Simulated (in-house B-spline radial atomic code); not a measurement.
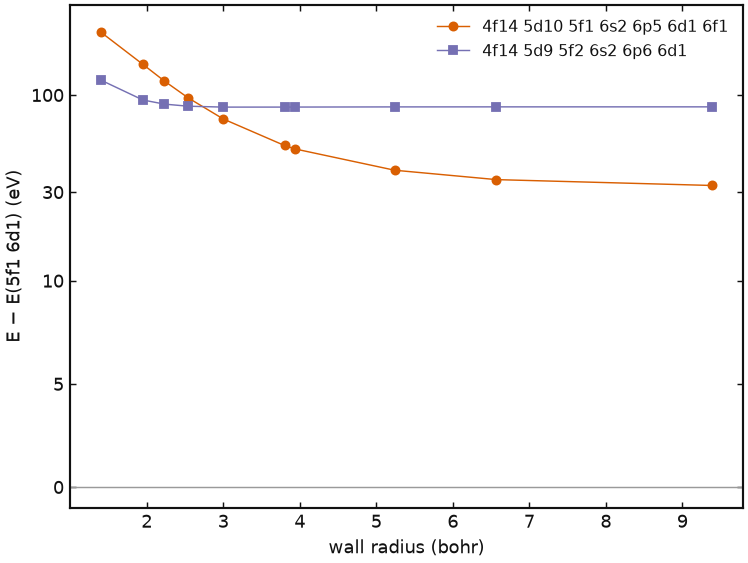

System: the thorium ion Th²⁺, configuration [Rn] 5f1 6d1 (open shells shared over both j by 2j + 1). It is put inside a hard spherical wall of varying radius. Theory: Dirac-Coulomb LDA (Slater, VWN5), spherical fractional occupations, Fermi nucleus, hard spherical wall, basis-set limit (computed with an in-house B-spline radial code). The plot shows the energy of other fillings against the starting one at the same radius, on a scale that is linear within ±10 eV and logarithmic beyond.

Which of the fillings is lower at each radius?

Answer. Against 5f1 6d1: 4f14 5d10 5f1 6s2 6p5 6d1 6f1 lies 32.6 eV above it at 9.39 bohr and never crosses it, ending at 218.0 eV at 1.4 bohr; 4f14 5d9 5f2 6s2 6p6 6d1 lies 86.3 eV above it at 9.39 bohr and never crosses it, ending at 120.3 eV at 1.4 bohr. At the tightest wall the lowest of the fillings run is 5f1 6d1; others weren't tried.

Cost: 30 timed runs behind this took 1.5 to 2.1 s of wall time each (median 1.7 s), on one thread (processor not recorded).
